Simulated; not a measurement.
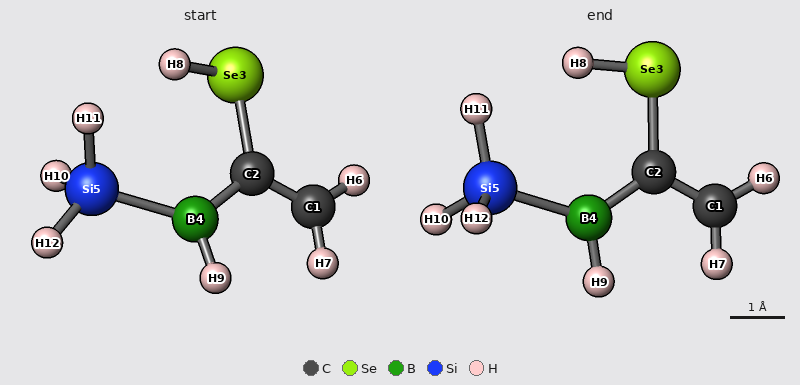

The structure of C2H7BSeSi before (left) and after (right) a relaxation, at one scale.

A ball-and-stick model, seen at a tilt.

The start comes from PBE-D4/def2-SVP.

Computed with an electronic-structure code, RKS PBE0-D4/def2-TZVP. (force threshold 0.005 eV/Å; at most 150 steps)

### Summarise the run.

The atom that moves furthest after the best rigid fit is H10 (0.98 Å). By element the largest moves are H 0.98 Å, Se 0.57 Å, B 0.36 Å, C 0.10 Å, Si 0.04 Å. Among the contacts that change: C1–C2 1.366 → 1.344 Å, Se3–H8 1.486 → 1.466 Å, B4–H9 1.220 → 1.201 Å, Si5–H10 1.511 → 1.491 Å. Bond angles that change, for instance: C2–B4–Si5 124.2° → 130.2°, B4–Si5–H11 110.6° → 116.5°, B4–Si5–H12 114.1° → 108.7°. Among other motions, groups turn about B4–Si5 by about 60°. After 42 accepted moves (43 points after the start) the energy has fallen by 0.058 eV. Largest force component: 0.8 eV/Å at the start, 0.0046 eV/Å at the end. The line search rejected the trial step at point 11 of the run, counted from 0. The forces were under the threshold at step 38 (counted from 0), but the run went on from there. The run took of the order of 14 core-minutes on a shared host.
